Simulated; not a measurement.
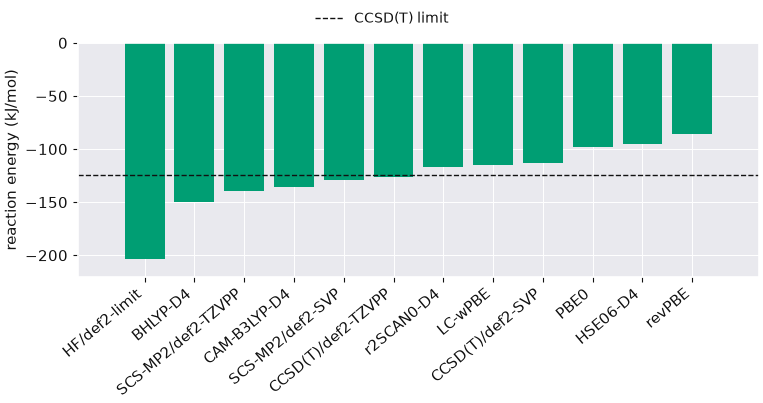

Electronic reaction energy of BSiH₄SF (B[SiH](F)S) + H₂O (O) → SiH₃SOF (O[SiH](F)S) + BH₃ (B) (SMILES in brackets) at several levels (functionals in def2-TZVPP unless a basis is named), isolated molecules at PBE0-D4 triple-zeta geometries, minima by their frequencies, no zero-point or thermal terms. The line is frozen-core CCSD(T) at the basis limit (MP2 extrapolated from triple and quadruple zeta, plus CCSD(T) less MP2 in a smaller set). No dispersion term is added to LC-wPBE, PBE0 and revPBE. The distance of SCS-MP2/def2-TZVPP, SCS-MP2/def2-SVP, CCSD(T)/def2-TZVPP and CCSD(T)/def2-SVP to the limit includes basis error.

Which level comes closest to the line (CCSD(T) limit), and which misses most?

Closest CCSD(T)/def2-TZVPP (−125.9 kJ/mol), against −124.4 kJ/mol; farthest HF/def2-limit (−203.9 kJ/mol).

What do zero-point energy and temperature add?

Zero-point change −6.2 kJ/mol; at 298.15 K and 1 bar the CCSD(T) limit plus thermal terms gives an enthalpy of reaction of −130.3 and a free energy of −131.4 kJ/mol (harmonic PBE0-D4 modes, ideal gas).
